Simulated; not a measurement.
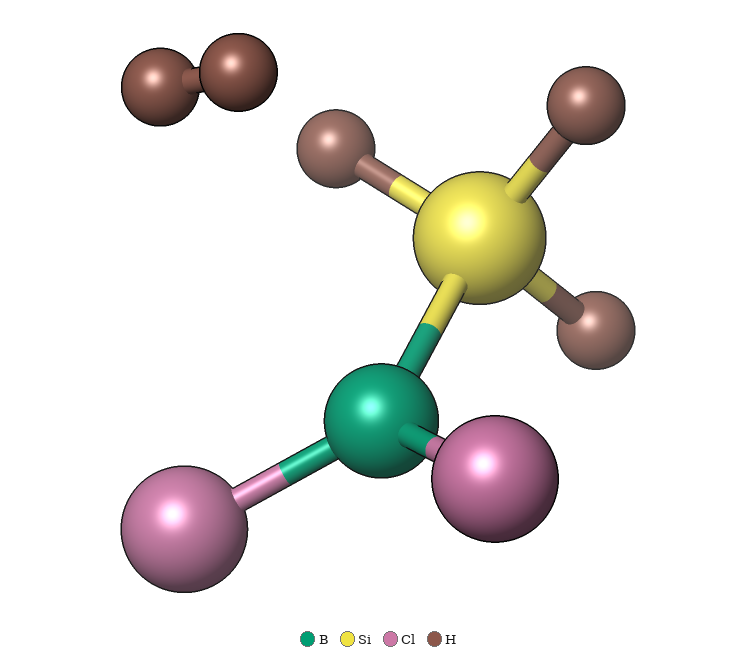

Ball-and-stick drawing of a structure.

The computed structure is the end point of a PBE0-D4/def2-TZVP optimisation. No frequency run is at hand to confirm it as a minimum.

Identify the structure.

Formula BCl2H5Si. Judged by distances it falls into 2 fragments: BCl2H3Si, H2. Coordination: 1 B trigonal planar; 1 Si tetrahedral.

Timing: the PBE0-D4/def2-TZVP run behind this (9 atoms in its input) took 2.7 min of wall time on 4 threads (processor not recorded). The program was a development build.
